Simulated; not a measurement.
# ZrSi4Ru: a trial structure relaxed, part 2 of 4

Aim: relax a trial structure of ZrSi4Ru and see where it ends.

DFT PBE, scalar-relativistic, plane waves, PAW.

## Step 3: A loose first relaxation

Contents of input.yaml:

```yaml
crystal:
  lattice:
    - [4.05214574, 0.0, 0.0]
    - [-2.02607287, 3.50926115, 0.0]
    - [0.0, 0.0, 6.88538843]
  atoms:
    - { symbol: Zr, position: [0.0, 0.0, 0.5] }
    - { symbol: Si, position: [0.33333333, 0.66666667, 0.5] }
    - { symbol: Si, position: [0.66666667, 0.33333333, 0.5] }
    - { symbol: Si, position: [0.0, 0.0, 0.25634676] }
    - { symbol: Si, position: [0.0, 0.0, 0.74365324] }
    - { symbol: Ru, position: [0.0, 0.0, 0.0] }
basis:
  ecutwfc: 420
kpoints:
  mp_grid: { grid: [6, 6, 4] }
hamiltonian:
  xc: pbe
scf:
  occupations: { method: gaussian, width: 0.1 }
  lower_state_search: "off"
output:
  forces: true
  stress: true
  eigenvalues: true
relax:
  adjacent_minimum: "off"
  f_tol: 0.04
  max_steps: 70
  cell: { stress_tol: 0.4 }
```

Launch:

```
dft run input.yaml --threads 1 --pin off --max-ram 2560MiB --backend cpu --events-out ev --progress --plain --runs-dir out
```

What it wrote:

```text
Warning: RAYON_NUM_THREADS=1 ignored (pool sized by the plan → 1); use --threads N
Engine: dft, aarch64-unknown-linux-gnu
Pseudopotentials: kind: paw
Pseudopotential: Zr, paw, valence charge 12, recommended cutoff 420 eV (normal), Zr.paw
Pseudopotential: Si, paw, valence charge 4, recommended cutoff 420 eV (normal), Si.paw
Pseudopotential: Ru, paw, valence charge 16, recommended cutoff 420 eV (normal), Ru.paw
Functional definition: PBE
  parameter kappa = 0.804
  parameter beta = 0.06672455060314922
  exchange = pbe_x(kappa = kappa, mu = beta*pi^2/3)
  correlation = pbe_c(beta = beta)
Crystal: 6 atoms, lattice volume = 97.910 Å³
Basis set: ecut = 420 eV, 1919 PW (Γ), exchange–correlation on 60×60×96 points (8 copies of the dense FFT grid, shifted against one another)
Bands: 28, of which v1, the nominal top of the filled ones, is band 22 counted from 1 (21 counted from 0)
Symmetry: 24 space group operations
Space group: P6/mmm (ITA 191), of the structure as read, at distance tolerance 4.6e-5 Å
k-points: 21 of 144
Non-local potential: Zr, projectors of the file, l = 0: 3, l = 1: 2, l = 2: 2, l = 3: 2
Non-local potential: Si, projectors of the file, l = 0: 2, l = 1: 2, l = 2: 2
Non-local potential: Ru, projectors of the file, l = 0: 3, l = 1: 2, l = 2: 2, l = 3: 1
PAW form: soft (Blöchl's): semilocal exchange-correlation on the pseudo side does not see the compensation charge
PAW one-centre angular grid: Zr, 590 points (default); XC on 64 Gauss nodes
PAW one-centre angular grid: Si, 110 points (default); XC on 64 Gauss nodes
PAW one-centre angular grid: Ru, 590 points (default); XC on 64 Gauss nodes
Initial density: superposition of atomic densities (neutral atoms: chi_scale 0, normalization atom), corrected by the library's trained network
Initial wavefunctions: pseudopotential atomic-orbital guess
Functional: x = pbe(κ = 0.804, μ = 0.2195149727645171), c = pbe(β = 0.06672455060314922)
SCF iter   1: F=—  HF=-12574.356313 eV  |F-HF|=—  |Δ(HF+E_count)|=         —  Δρ=5.51e-2  dr2=1.14e1  ethr=1.77e-3  ⟨swp⟩=7.2  Hψ=3190  notcnv=0
preconditioner: auto → Kerker (q_TF=auto, 2.388 Å⁻¹)  [metal: Δε(μ)=0.066 eV  Ē_g=6.659 eV  σ=0.100 eV  W_gap=0.36  n_scr=22 (ndim 8)  ℏωp=19.9 eV  f_vac=0.002  D(μ)=3.04/eV (n_scr^D=22)]
SCF iter   2: F=—  HF=-12573.465244 eV  |F-HF|=—  |Δ(HF+E_count)|=   8.91e-1  Δρ=4.17e-2  dr2=2.45e0  ethr=1.77e-3  ⟨swp⟩=3.0  Hψ=1350  notcnv=0  defer=25
SCF iter   3: F=—  HF=-12573.304582 eV  |F-HF|=—  |Δ(HF+E_count)|=   1.61e-1  Δρ=1.75e-2  dr2=1.40e0  ethr=1.77e-3  ⟨swp⟩=2.2  Hψ=952  notcnv=0  defer=20
SCF iter   4: F=—  HF=-12573.404786 eV  |F-HF|=—  |Δ(HF+E_count)|=   1.00e-1  Δρ=4.47e-2  dr2=4.55e0  ethr=1.77e-3  ⟨swp⟩=2.7  Hψ=853  notcnv=0  defer=20  recentre
SCF iter   5: F=—  HF=-12573.166844 eV  |F-HF|=—  |Δ(HF+E_count)|=   2.38e-1  Δρ=8.09e-3  dr2=1.22e-1  ethr=1.77e-3  ⟨swp⟩=1.9  Hψ=808  notcnv=0  defer=18
SCF iter   6: F=—  HF=-12573.158215 eV  |F-HF|=—  |Δ(HF+E_count)|=   8.63e-3  Δρ=5.60e-3  dr2=5.46e-2  ethr=2.78e-4  ⟨swp⟩=1.0  Hψ=570  notcnv=0  defer=18
SCF iter   7: F=—  HF=-12573.161735 eV  |F-HF|=—  |Δ(HF+E_count)|=   3.52e-3  Δρ=6.56e-3  dr2=1.41e-1  ethr=1.24e-4  ⟨swp⟩=2.0  Hψ=709  notcnv=0  defer=18  recentre
SCF iter   8: F=—  HF=-12573.154662 eV  |F-HF|=—  |Δ(HF+E_count)|=   7.07e-3  Δρ=1.73e-3  dr2=4.73e-3  ethr=1.24e-4  ⟨swp⟩=1.1  Hψ=592  notcnv=0  defer=18
SCF iter   9: F=—  HF=-12573.154158 eV  |F-HF|=—  |Δ(HF+E_count)|=   5.04e-4  Δρ=1.87e-4  dr2=9.46e-5  ethr=1.08e-5  ⟨swp⟩=2.0  Hψ=794  notcnv=0  defer=18
SCF iter  10: F=—  HF=-12573.154150 eV  |F-HF|=—  |Δ(HF+E_count)|=   7.12e-6  Δρ=5.46e-5  dr2=7.98e-6  ethr=2.15e-7  ⟨swp⟩=2.0  Hψ=808  notcnv=0  defer=18
SCF iter  11: F=-12573.154149 eV  HF=-12573.154149 eV  |F-HF|=2.19e-8  |Δ(HF+E_count)|=   1.08e-6  Δρ=7.97e-6  dr2=9.80e-8  ethr=2.27e-10  ⟨swp⟩=10.2  Hψ=3616  notcnv=0
SCF 1 converged in 11 iterations: F = -12573.154149 eV  dr2 = 9.80e-8
relax step   1: F+E_penalty+E_count = -12573.15414931 eV  Δ(F+E_penalty+E_count) = +0.000e0 eV  max|allowed force component| = 1.463e1 eV/Å  Δτ_max = 0.0000 Å  P = +110.195 GPa  Ω = 97.910 Å³  (11 SCF iters, dr2 threshold 1.00e-7 eV, accepted)
Crystal: 6 atoms, lattice volume = 104.348 Å³
Basis set: ecut = 420 eV, 2029 PW (Γ), exchange–correlation on 60×60×96 points (8 copies of the dense FFT grid, shifted against one another)
Initial density: handed on by an earlier stage of this run
Initial wavefunctions: those handed on with the density
SCF iter   1: F=—  HF=-12581.747696 eV  |F-HF|=—  |Δ(HF+E_count)|=         —  Δρ=4.23e-2  dr2=8.12e0  ethr=3.10e-3  ⟨swp⟩=7.4  Hψ=2617  notcnv=0
preconditioner: auto → Kerker (q_TF=auto, 2.363 Å⁻¹)  [metal: Δε(μ)=0.019 eV  Ē_g=6.301 eV  σ=0.100 eV  W_gap=0.11  n_scr=22 (ndim 8)  ℏωp=19.2 eV  f_vac=0.000  D(μ)=2.79/eV (n_scr^D=22)]
SCF iter   2: F=—  HF=-12581.192742 eV  |F-HF|=—  |Δ(HF+E_count)|=   5.55e-1  Δρ=1.55e-2  dr2=7.02e-1  ethr=3.10e-3  ⟨swp⟩=2.0  Hψ=862  notcnv=0  defer=17
preconditioner: auto → Resta (q_TF=auto, 2.363 Å⁻¹)  ε∞=10.5  [insulator: Δε(μ)=0.124 eV  Ē_g=6.226 eV  σ=0.100 eV  W_gap=0.58  n_scr=22 (ndim 8)  ℏωp=19.2 eV  f_vac=0.000  D(μ)=3.85/eV (n_scr^D=34)  ε∞_Penn≈10.5]
SCF iter   3: F=—  HF=-12581.070369 eV  |F-HF|=—  |Δ(HF+E_count)|=   1.22e-1  Δρ=6.53e-3  dr2=7.13e-2  ethr=1.60e-3  ⟨swp⟩=2.5  Hψ=843  notcnv=0  defer=20
SCF iter   4: F=—  HF=-12581.054961 eV  |F-HF|=—  |Δ(HF+E_count)|=   1.54e-2  Δρ=1.83e-3  dr2=8.94e-3  ethr=1.62e-4  ⟨swp⟩=2.5  Hψ=907  notcnv=0  defer=18
SCF iter   5: F=—  HF=-12581.055200 eV  |F-HF|=—  |Δ(HF+E_count)|=   2.39e-4  Δρ=2.79e-3  dr2=2.24e-2  ethr=2.03e-5  ⟨swp⟩=2.5  Hψ=908  notcnv=0  defer=18  recentre
SCF iter   6: F=—  HF=-12581.054513 eV  |F-HF|=—  |Δ(HF+E_count)|=   6.87e-4  Δρ=9.23e-4  dr2=2.37e-3  ethr=2.03e-5  ⟨swp⟩=1.0  Hψ=642  notcnv=0  defer=18
SCF iter   7: F=—  HF=-12581.054382 eV  |F-HF|=—  |Δ(HF+E_count)|=   1.32e-4  Δρ=3.82e-4  dr2=3.70e-4  ethr=5.39e-6  ⟨swp⟩=1.9  Hψ=607  notcnv=0  defer=18
SCF iter   8: F=—  HF=-12581.054259 eV  |F-HF|=—  |Δ(HF+E_count)|=   1.22e-4  Δρ=8.80e-5  dr2=1.56e-5  ethr=8.42e-7  ⟨swp⟩=1.1  Hψ=574  notcnv=0  defer=18
SCF iter   9: F=-12581.054258 eV  HF=-12581.054258 eV  |F-HF|=1.66e-7  |Δ(HF+E_count)|=   7.98e-7  Δρ=7.77e-6  dr2=2.04e-7  ethr=1.36e-9  ⟨swp⟩=9.5  Hψ=3134  notcnv=0
SCF 2 converged in 9 iterations: F = -12581.054258 eV  dr2 = 2.04e-7
relax step   2: F+E_penalty+E_count = -12581.05425816 eV  Δ(F+E_penalty+E_count) = -7.900e0 eV  max|allowed force component| = 4.352e0 eV/Å  Δτ_max = 0.0569 Å  P = +80.519 GPa  Ω = 104.348 Å³  energy of the carried Pulay correction = -2.419e-3 eV  (9 SCF iters, dr2 threshold 6.00e-7 eV, accepted)
Crystal: 6 atoms, lattice volume = 111.633 Å³
Basis set: ecut = 420 eV, 2161 PW (Γ), exchange–correlation on 60×60×96 points (8 copies of the dense FFT grid, shifted against one another)
SCF iter   1: F=—  HF=-12586.563130 eV  |F-HF|=—  |Δ(HF+E_count)|=         —  Δρ=3.09e-2  dr2=5.09e0  ethr=3.10e-3  ⟨swp⟩=7.4  Hψ=2645  notcnv=0
preconditioner: auto → Kerker (q_TF=auto, 2.336 Å⁻¹)  [metal: Δε(μ)=0.081 eV  Ē_g=5.966 eV  σ=0.100 eV  W_gap=0.43  n_scr=22 (ndim 8)  ℏωp=18.6 eV  f_vac=0.000  D(μ)=3.76/eV (n_scr^D=34)]
SCF iter   2: F=—  HF=-12586.295388 eV  |F-HF|=—  |Δ(HF+E_count)|=   2.68e-1  Δρ=1.01e-2  dr2=4.93e-1  ethr=3.10e-3  ⟨swp⟩=1.1  Hψ=759  notcnv=0  defer=1
SCF iter   3: F=—  HF=-12586.233571 eV  |F-HF|=—  |Δ(HF+E_count)|=   6.18e-2  Δρ=3.98e-3  dr2=6.01e-2  ethr=1.12e-3  ⟨swp⟩=1.9  Hψ=662  notcnv=0  defer=20
SCF iter   4: F=—  HF=-12586.223597 eV  |F-HF|=—  |Δ(HF+E_count)|=   9.97e-3  Δρ=1.40e-3  dr2=5.46e-3  ethr=1.37e-4  ⟨swp⟩=2.2  Hψ=759  notcnv=0  defer=21
SCF iter   5: F=—  HF=-12586.223297 eV  |F-HF|=—  |Δ(HF+E_count)|=   3.00e-4  Δρ=9.07e-4  dr2=2.25e-3  ethr=1.24e-5  ⟨swp⟩=2.0  Hψ=793  notcnv=0  defer=21
SCF iter   6: F=—  HF=-12586.223337 eV  |F-HF|=—  |Δ(HF+E_count)|=   3.97e-5  Δρ=3.56e-4  dr2=3.17e-4  ethr=5.12e-6  ⟨swp⟩=1.1  Hψ=585  notcnv=0  defer=21
SCF iter   7: F=—  HF=-12586.223105 eV  |F-HF|=—  |Δ(HF+E_count)|=   2.32e-4  Δρ=6.12e-5  dr2=8.01e-6  ethr=7.20e-7  ⟨swp⟩=1.2  Hψ=627  notcnv=0  defer=20
SCF iter   8: F=-12586.223105 eV  HF=-12586.223105 eV  |F-HF|=7.05e-8  |Δ(HF+E_count)|=   4.81e-9  Δρ=1.51e-5  dr2=4.69e-7  ethr=1.36e-9  ⟨swp⟩=8.9  Hψ=3041  notcnv=0
SCF 3 converged in 8 iterations: F = -12586.223105 eV  dr2 = 4.69e-7
relax step   3: F+E_penalty+E_count = -12586.22310472 eV  Δ(F+E_penalty+E_count) = -5.169e0 eV  max|allowed force component| = 2.811e0 eV/Å  Δτ_max = 0.0126 Å  P = +59.059 GPa  Ω = 111.633 Å³  energy of the carried Pulay correction = -4.977e-3 eV  (8 SCF iters, dr2 threshold 6.00e-7 eV, accepted)
[... from here on, the SCF cycles and remarks between the steps are left out ...]
relax step   4: F+E_penalty+E_count = -12590.06970292 eV  Δ(F+E_penalty+E_count) = -3.847e0 eV  max|allowed force component| = 1.336e0 eV/Å  Δτ_max = 0.0181 Å  P = +42.562 GPa  Ω = 119.593 Å³  energy of the carried Pulay correction = -7.579e-3 eV  (10 SCF iters, dr2 threshold 6.00e-7 eV, accepted)
relax step   5: F+E_penalty+E_count = -12593.04606685 eV  Δ(F+E_penalty+E_count) = -2.976e0 eV  max|allowed force component| = 1.380e0 eV/Å  Δτ_max = 0.0009 Å  P = +28.153 GPa  Ω = 130.292 Å³  energy of the carried Pulay correction = -1.079e-2 eV  (9 SCF iters, dr2 threshold 6.00e-7 eV, accepted)
relax step   6: F+E_penalty+E_count = -12594.95351439 eV  Δ(F+E_penalty+E_count) = -1.907e0 eV  max|allowed force component| = 1.033e0 eV/Å  Δτ_max = 0.0110 Å  P = +17.328 GPa  Ω = 139.729 Å³  energy of the carried Pulay correction = -1.339e-2 eV  (9 SCF iters, dr2 threshold 6.00e-7 eV, accepted)
relax step   7: F+E_penalty+E_count = -12596.06661064 eV  Δ(F+E_penalty+E_count) = -1.113e0 eV  max|allowed force component| = 5.411e-1 eV/Å  Δτ_max = 0.0179 Å  P = +8.618 GPa  Ω = 150.065 Å³  energy of the carried Pulay correction = -1.602e-2 eV  (10 SCF iters, dr2 threshold 6.00e-7 eV, accepted)
relax step   8: F+E_penalty+E_count = -12596.51709726 eV  Δ(F+E_penalty+E_count) = -4.505e-1 eV  max|allowed force component| = 2.554e-1 eV/Å  Δτ_max = 0.0192 Å  P = +1.230 GPa  Ω = 162.041 Å³  energy of the carried Pulay correction = -1.881e-2 eV  (11 SCF iters, dr2 threshold 6.00e-7 eV, accepted)
relax step   9: F+E_penalty+E_count = -12596.53147751 eV  Δ(F+E_penalty+E_count) = -1.438e-2 eV  max|allowed force component| = 1.290e-1 eV/Å  Δτ_max = 0.0067 Å  P = +0.060 GPa  Ω = 164.340 Å³  energy of the carried Pulay correction = -1.932e-2 eV  (8 SCF iters, dr2 threshold 6.00e-7 eV, accepted)
relax step  10: F+E_penalty+E_count = -12596.53246792 eV  Δ(F+E_penalty+E_count) = -9.904e-4 eV  max|allowed force component| = 8.843e-4 eV/Å  Δτ_max = 0.0049 Å  P = +0.009 GPa  Ω = 164.380 Å³  energy of the carried Pulay correction = -1.933e-2 eV  (6 SCF iters, dr2 threshold 6.00e-7 eV, accepted)
relax step  11: F+E_penalty+E_count = -12597.16446170 eV  Δ(F+E_penalty+E_count) = -6.320e-1 eV  max|allowed force component| = 5.805e-2 eV/Å  Δτ_max = 0.0000 Å  P = +4.010 GPa  Ω = 164.380 Å³  stress off target by 8.65e0 GPa  SCF on the basis re-selected at this cell (its energy is not comparable with the rows above)  (10 SCF iters)
relax step  12: F+E_penalty+E_count = -12597.36742646 eV  Δ(F+E_penalty+E_count) = -2.030e-1 eV  max|allowed force component| = 2.232e-2 eV/Å  Δτ_max = 0.0159 Å  P = +1.215 GPa  Ω = 172.722 Å³  energy of the carried Pulay correction = -1.365e-3 eV  (11 SCF iters, dr2 threshold 6.00e-7 eV, accepted)
relax step  13: F+E_penalty+E_count = -12597.38317420 eV  Δ(F+E_penalty+E_count) = -1.575e-2 eV  max|allowed force component| = 6.844e-2 eV/Å  Δτ_max = 0.0196 Å  P = -0.519 GPa  Ω = 178.671 Å³  energy of the carried Pulay correction = -2.783e-3 eV  (9 SCF iters, dr2 threshold 6.00e-7 eV, accepted)
relax step  14: F+E_penalty+E_count = -12597.39116153 eV  Δ(F+E_penalty+E_count) = -7.987e-3 eV  max|allowed force component| = 1.622e-2 eV/Å  Δτ_max = 0.0081 Å  P = -0.005 GPa  Ω = 176.807 Å³  energy of the carried Pulay correction = -2.289e-3 eV  (8 SCF iters, dr2 threshold 6.00e-7 eV, accepted)
Basis set: ecut = 420 eV, 3459 PW (Γ), exchange–correlation on 64×64×144 points (8 copies of the dense FFT grid, shifted against one another)
iter 1 solved again at ethr=6.51e-6 eV; its pass at ethr=3.10e-3 eV (dr2=2.87e-3 eV) is discarded
SCF iter   1: F=—  HF=-12597.392635 eV  |F-HF|=—  |Δ(HF+E_count)|=         —  Δρ=1.29e-4  dr2=3.26e-6  ethr=6.51e-6  ⟨swp⟩=2.8  Hψ=3843  notcnv=0
eigensolver tolerance schedule: the retry pair's looser diagonalisation over-reported the residual by 878.11 of it (diagonalisation noise at an unbounded share of the residual, at the tolerance the schedule requests for it); recorded, not acted on — ethr = c·dr2/N_el stays at c = 1.0e-1
preconditioner: auto → Kerker (q_TF=auto, 2.164 Å⁻¹)  [metal: Δε(μ)=0.005 eV  Ē_g=4.294 eV  σ=0.100 eV  W_gap=0.03  n_scr=36 (ndim 8)  ℏωp=14.8 eV  f_vac=0.009  D(μ)=14.08/eV (n_scr^D=172)]
SCF iter   2: F=—  HF=-12597.393056 eV  |F-HF|=—  |Δ(HF+E_count)|=   4.21e-4  Δρ=6.43e-5  dr2=1.66e-6  ethr=7.41e-9  ⟨swp⟩=2.9  Hψ=1092  notcnv=0
SCF iter   3: F=—  HF=-12597.393124 eV  |F-HF|=—  |Δ(HF+E_count)|=   6.82e-5  Δρ=2.74e-5  dr2=1.24e-7  ethr=3.77e-9  ⟨swp⟩=1.0  Hψ=588  notcnv=0
SCF iter   4: F=—  HF=-12597.393136 eV  |F-HF|=—  |Δ(HF+E_count)|=   1.21e-5  Δρ=9.58e-6  dr2=2.72e-8  ethr=2.81e-10  ⟨swp⟩=2.3  Hψ=914  notcnv=0
SCF iter   5: F=—  HF=-12597.393138 eV  |F-HF|=—  |Δ(HF+E_count)|=   1.66e-6  Δρ=2.93e-6  dr2=1.25e-8  ethr=6.18e-11  ⟨swp⟩=2.4  Hψ=893  notcnv=0
SCF iter   6: F=-12597.393138 eV  HF=-12597.393138 eV  |F-HF|=2.21e-9  |Δ(HF+E_count)|=   1.31e-7  Δρ=4.73e-7  dr2=3.27e-10  ethr=8.73e-12  ⟨swp⟩=3.2  Hψ=2107  notcnv=0
SCF 15 converged in 6 iterations: F = -12597.393138 eV  dr2 = 3.27e-10
relax step  15: F+E_penalty+E_count = -12597.39313788 eV  Δ(F+E_penalty+E_count) = -1.976e-3 eV  max|allowed force component| = 1.634e-2 eV/Å  Δτ_max = 0.0000 Å  P = -0.015 GPa  Ω = 176.807 Å³  stress off target by 5.81e-2 GPa  SCF on the basis re-selected at this cell (its energy is not comparable with the rows above)  (6 SCF iters)
basis re-selected at this cell: Δ(F+E_penalty+E_count) = -1.976e-3 eV, ΔP = -0.009 GPa vs the last step (what re-selecting the basis moved, of the pressure what is left beyond the Pulay correction that the steps carried, after the strain that the cell walked since its last selection, with what the two solves' SCF thresholds leave and, on support functions, any second-order correction that the steps lacked; it is no measure of the basis error at this ecutwfc). The dense FFT grid was sized anew with the basis: this SCF ran on 32×32×72 points, the steps before it on 32×32×64, so part of this shift can come from that change (see relax.cell in the input reference). This SCF's stress stands 5.81e-2 GPa from its target on what of the cell is left free (relax.cell.stress_tol is 4.00e-1 GPa) and its largest allowed force component is 1.63e-2 eV/Å (relax.f_tol is 4.00e-2 eV/Å): within both
SCF converged after 6 iterations
Free energy (F): -12597.393138 eV
Harris-Foulkes:  -12597.393138 eV  (|F-HF|=2.21e-9)
Internal energy: -12597.322746 eV  (E = F + TS)
E sigma→0 (E₀):  -12597.357942 eV
Entropy (-TS):   -0.070392 eV (-11.732 meV/atom)
Fermi energy:    4.605762 eV
--- Per-component energies (eV) ---
  E_band       = -527.424987
  E_kinetic    = 1003.233918
  E_local      = -4263.949636  (includes V_loc(G=0)·N_el)
  E_nonlocal   = 533.726283
  E_hartree    = 1559.591382
  E_xc         = -565.526736
  E_vxc        = -606.472280  (∫ρ·V_xc dr)
  E_paw        = -8465.895935  (= ΣΔE_a)
  E_vpaw       = -313.145280  (= ΣTr[D̂ρ^β])
  E_aug_tail   = -0.000134  (compensation charges beyond the density's cutoff)
  E_ewald      = -2398.501887
  E_smearing   = -0.070392  (= −TS)
  E_closure    = 0.000000  (closes the sum)
  Σ components = -12597.393138   (vs F -12597.393138, Δ=0.00e0)
--- Forces (eV/Å), atoms counted from 1 ---
  atom   1  Zr    -0.00000000    -0.00000000     0.00000000
  atom   2  Si     0.00000000     0.00000000    -0.00000000
  atom   3  Si     0.00000000    -0.00000000     0.00000000
  atom   4  Si    -0.00000000    -0.00000000     0.01633937
  atom   5  Si    -0.00000000     0.00000000    -0.01633937
  atom   6  Ru    -0.00000000     0.00000000     0.00000000
  max |Σ_I F_I| component: 7.40e-17 eV/Å
--- Stress (GPa, compression-positive) ---
        0.006964      -0.000000      -0.000000
        0.000000       0.006964      -0.000000
       -0.000000      -0.000000      -0.058115
  P = ⅓ Tr σ = -0.0147 GPa (-0.147 kbar)
--- Band table (eV; the first three rows and the last of 21) ---
  k-point 0: bands = ["-66.9032", "-43.0896", "-37.2422", "-36.8148", "-36.8148", "-21.3792", "-21.3792", "-21.2434", "-5.7225", "-2.6277", "-1.9528", "0.5612", "0.5612", "1.6804", "1.9306", "2.6723", "3.1788", "3.1788", "3.7227", "4.4085", "4.4085", "5.2054", "5.2054", "5.4965", "5.4965", "6.3595", "7.4845", "7.4845"]
  k-point 1: bands = ["-66.9032", "-43.0896", "-37.2422", "-36.8148", "-36.8148", "-21.3792", "-21.3792", "-21.2434", "-5.7195", "-2.6529", "-1.9298", "0.5612", "0.5612", "1.5057", "1.9306", "3.0905", "3.1970", "3.1970", "3.7285", "4.4081", "4.4081", "4.9269", "4.9269", "5.6651", "5.8279", "5.8279", "7.5654", "7.5654"]
  k-point 2: bands = ["-66.9032", "-43.0896", "-37.2422", "-36.8148", "-36.8148", "-21.3792", "-21.3792", "-21.2435", "-5.7166", "-2.6767", "-1.9081", "0.5612", "0.5612", "1.3847", "1.9306", "3.2162", "3.2162", "3.6650", "3.6687", "4.4078", "4.4078", "4.7747", "4.7747", "4.9786", "6.0350", "6.0350", "7.7237", "7.7237"]
  k-point 20: bands = ["-66.9032", "-43.0880", "-37.2421", "-36.8154", "-36.8154", "-21.4151", "-21.4151", "-21.2393", "-3.0940", "-3.0940", "-2.2053", "-1.8868", "0.3405", "2.2691", "2.2691", "2.5599", "2.8537", "2.8537", "3.9898", "4.4287", "4.4287", "4.5529", "4.5529", "5.5835", "5.8737", "5.8737", "6.2986", "6.2986"]
--- Relaxed structure (13 steps of the walk, 13 accepted, 2 SCFs on fresh bases) ---
  F+E_penalty+E_count = -12597.39313788 eV   max|allowed force component| = 1.634e-2 eV/Å   (the final SCF, on the basis selected at the relaxed cell)
  cell:  # Å, volume = 176.8073 Å³
    - [4.565612678849799, 4.4914674811083994e-33, 0.0]
    - [-2.2828063394248996, 3.9539365637242505, -9.555907802014853e-33]
    - [0.0, -1.8749284877756723e-32, 9.79425621085482]
  atoms:
    - { symbol: Zr, position: [1.84230469797931e-33, -5.454787099238155e-35, 0.5] }
    - { symbol: Si, position: [0.33333333333333326, 0.6666666666666665, 0.5] }
    - { symbol: Si, position: [0.6666666666666666, 0.33333333333333326, 0.5] }
    - { symbol: Si, position: [-1.179234773134021e-34, 3.956507149272745e-34, 0.23086099491209827] }
    - { symbol: Si, position: [1.644140334826631e-34, -6.259427746453299e-34, 0.7691390050879019] }
    - { symbol: Ru, position: [4.960299248430526e-34, 3.2190389894805456e-34, 4.1990453010574436e-20] }
```

It took 76 s on 1 thread of Arm Neoverse V2, shared host; peak memory 0.46 GiB.

Relaxation path:

```
step  E - E(step 1) (eV/cell)  largest force component (eV/Å)  pressure (GPa)  volume (Å³)
   1                   0.0000                         14.6328          110.20        97.91
   2                  -7.9001                          4.3518           80.52       104.35
   3                 -13.0690                          2.8113           59.06       111.63
   4                 -16.9156                          1.3363           42.56       119.59
   5                 -19.8919                          1.3800           28.15       130.29
   6                 -21.7994                          1.0329           17.33       139.73
   7                 -22.9125                          0.5411            8.62       150.07
   8                 -23.3629                          0.2554            1.23       162.04
   9                 -23.3773                          0.1290            0.06       164.34
  10                 -23.3783                          0.0009            0.01       164.38
  11                 -24.0103                          0.0580            4.01       164.38
  12                 -24.2133                          0.0223            1.21       172.72
  13                 -24.2290                          0.0684           -0.52       178.67
  14                 -24.2370                          0.0162           -0.01       176.81
  15                 -24.2390                          0.0163           -0.01       176.81
```

Step 1 is the start. Steps 11, 15 each repeat the geometry before them on a plane-wave basis chosen anew, so the energy can jump there without any move.

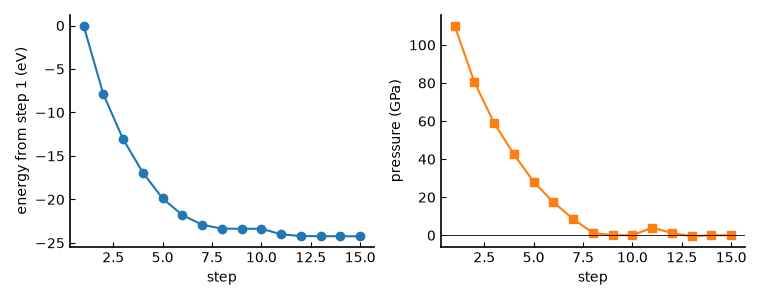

Energy and pressure along the relaxation.

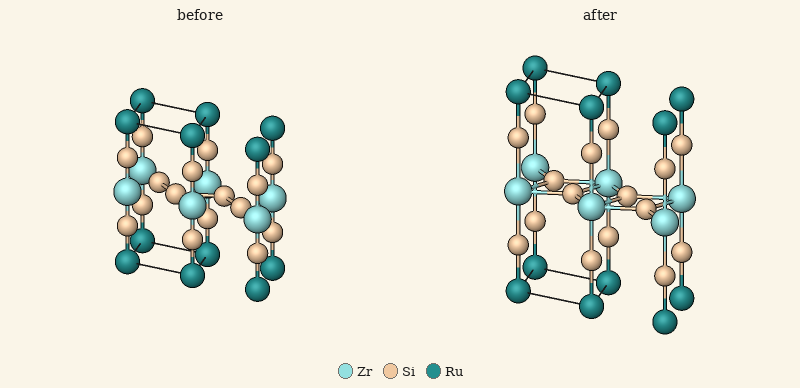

The structure before (left) and after (right) the relaxation, drawn at the same scale.

|  | before | after | change |
| --- | --- | --- | --- |
| a (Å) | 4.052 | 4.566 | +12.7 % |
| b (Å) | 4.052 | 4.566 | +12.7 % |
| c (Å) | 6.885 | 9.794 | +42.2 % |
| volume (Å³/atom) | 16.32 | 29.47 | +80.6 % |
| shortest distance (Å) | 1.678 | 2.261 | +34.8 % |
| space group (0.01 Å) | P6/mmm | P6/mmm | same |

Forces and stress were held to the start's 24 operations: a distortion of lower symmetry was not tested.

[end of part 2 of 4]
